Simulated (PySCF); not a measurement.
# NMR shielding calculation of C$_{2}$H$_{9}$AlS

System: C$_{2}$H$_{9}$AlS, SMILES C[S+](C)[AlH3-].
Method: GIAO OPBE/pcSseg-2 NMR shielding, non-relativistic, gas phase (PySCF 2.14.0).

The geometry comes from this level: PBE0-D3(BJ)/def2-SVP. Figures and captions count atoms from 1; the log counts them from 0 in places.

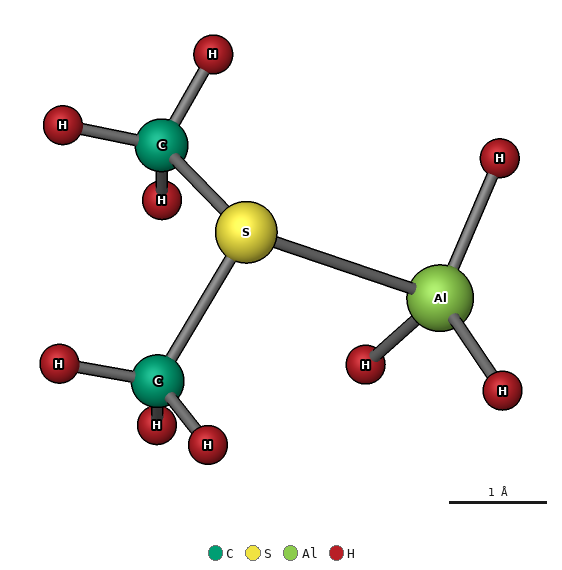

Figure 1. The input geometry (ball-and-stick view, seen at a tilt). Sticks mark near contacts. Bond lengths as drawn: Al–H 1.60 to 1.61 Å, Al–S 2.47 Å, C–H 1.10 Å and C–S 1.80 Å.

Summary:

| quantity | value |
| --- | --- |
| outcome | converged |
| total energy | −722.191709 hartree |
| HOMO | −6.27 eV |
| LUMO | −0.96 eV |
| dipole moment | 4.76 D |
| isotropic shielding, C | 159.7 ppm |
| isotropic shielding, S | 571.3 ppm |
| isotropic shielding, Al | 427.3 ppm |
| isotropic shielding, H | 27.1 to 29.1 ppm |
| hardware | 1 CPU thread, shared host |
| wall time | 35 s |
| peak memory | 0.9 GiB |

The input:
```
{"job": {"kind": "nmr", "xc": "OPBE", "basis": "pcSseg-2", "pop": false}, "charge": 0, "multiplicity": 1}
C     -0.433675     1.575861    -0.431436
S     -0.224488     0.343993     0.870695
C     -1.381860    -0.931710     0.332283
Al     1.923697    -0.660927     0.191964
H     -0.222532     1.131445    -1.414613
H     -1.451791     1.987335    -0.395378
H      0.292142     2.374657    -0.228500
H     -1.259820    -1.777685     1.022016
H     -2.410824    -0.552009     0.394349
H     -1.140181    -1.257544    -0.689444
H      2.857180     0.622000     0.417758
H      1.488975    -1.001137    -1.320890
H      1.969023    -1.871077     1.240698
```

The first line tells a small driver script what to run in PySCF; the rest is the geometry in Å.

Command:
```bash
OMP_NUM_THREADS=1 python <driver script> task.json out
```

The program's output:
```
coarse grid: 11000 points
cycle   1  E = -722.1389236965  dE = -1.470e-01  |g| = 3.639e-01  |ddm| = 2.448e+00
cycle   2  E = -722.1240002511  dE =  1.492e-02  |g| = 4.488e-01  |ddm| = 6.583e-01
cycle   3  E = -722.1759822421  dE = -5.198e-02  |g| = 8.612e-02  |ddm| = 3.409e-01
cycle   4  E = -722.1780803789  dE = -2.098e-03  |g| = 2.179e-02  |ddm| = 1.082e-01
cycle   5  E = -722.1782158195  dE = -1.354e-04  |g| = 5.446e-03  |ddm| = 2.915e-02
cycle   6  E = -722.1782239189  dE = -8.099e-06  |g| = 1.417e-03  |ddm| = 7.040e-03
final grid: 94400 points
cycle   7  E = -722.1916393542  dE = -2.014e-04  |g| = 1.857e-02  |ddm| = 5.687e-02
cycle   8  E = -722.1915398240  dE =  9.953e-05  |g| = 2.646e-02  |ddm| = 3.059e-02
cycle   9  E = -722.1917063846  dE = -1.666e-04  |g| = 3.448e-03  |ddm| = 2.003e-02
cycle  10  E = -722.1917088503  dE = -2.466e-06  |g| = 6.310e-04  |ddm| = 3.234e-03
cycle  11  E = -722.1917089557  dE = -1.054e-07  |g| = 1.799e-04  |ddm| = 8.304e-04
cycle  12  E = -722.1917089638  dE = -8.156e-09  |g| = 4.316e-05  |ddm| = 2.273e-04
cycle  13  E = -722.1917089644  dE = -5.468e-10  |g| = 1.406e-05  |ddm| = 6.041e-05
```

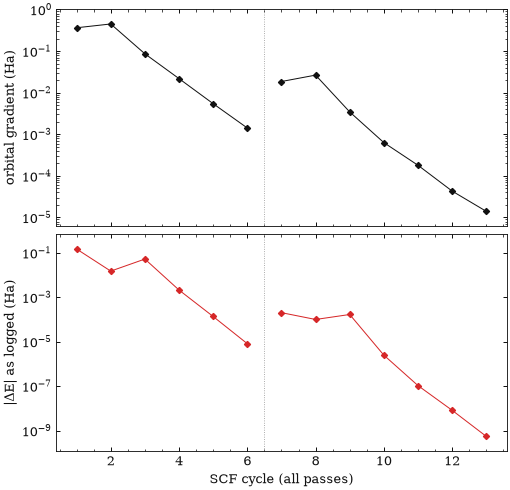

Figure 2. Convergence of the self-consistent field: orbital gradient and size of the energy change against the SCF cycle. The dotted line marks the change from a coarse to the final integration grid. The first 6 cycles use a coarse grid, the final grid takes over at cycle 7, and the field converges after 13 cycles in all.

```
converged SCF energy = -722.1917089644

GIAO shielding tensors (ppm)
atom      isotropic    diamagn.    paramagn.     s11        s22        s33       span
  0 C      159.717     249.202     -89.485    144.077    149.284    185.788     41.711
  1 S      571.254    1057.817    -486.562    442.630    557.697    713.437    270.807
  2 C      159.674     249.165     -89.492    143.904    149.339    185.778     41.875
  3 Al     427.299     795.070    -367.771    409.493    427.795    444.608     35.115
  4 H       29.040      31.316      -2.275     24.621     27.599     34.900     10.279
  5 H       29.121      29.539      -0.419     24.036     26.604     36.721     12.685
  6 H       29.006      29.762      -0.756     24.407     26.138     36.473     12.066
  7 H       29.007      29.763      -0.756     24.391     26.169     36.460     12.069
  8 H       29.103      29.508      -0.406     23.995     26.592     36.721     12.725
  9 H       29.052      31.301      -2.250     24.651     27.592     34.912     10.261
 10 H       27.150      29.853      -2.703     24.124     25.906     31.420      7.296
 11 H       27.377      30.568      -3.192     24.514     26.984     30.631      6.117
 12 H       27.138      29.814      -2.676     24.119     25.832     31.464      7.345
```

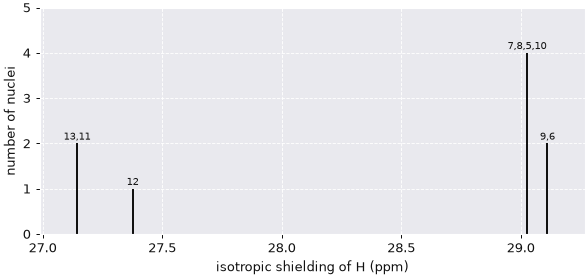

Figure 3. Isotropic shieldings of the hydrogen nuclei in this fixed geometry, labelled by atom number; shielding grows to the right, so chemical shift grows to the left. The least shielded is H13 (27.1 ppm), the most shielded H6 (29.1 ppm).

Hardware used: one thread of Arm Neoverse V2. The machine was shared with other jobs.
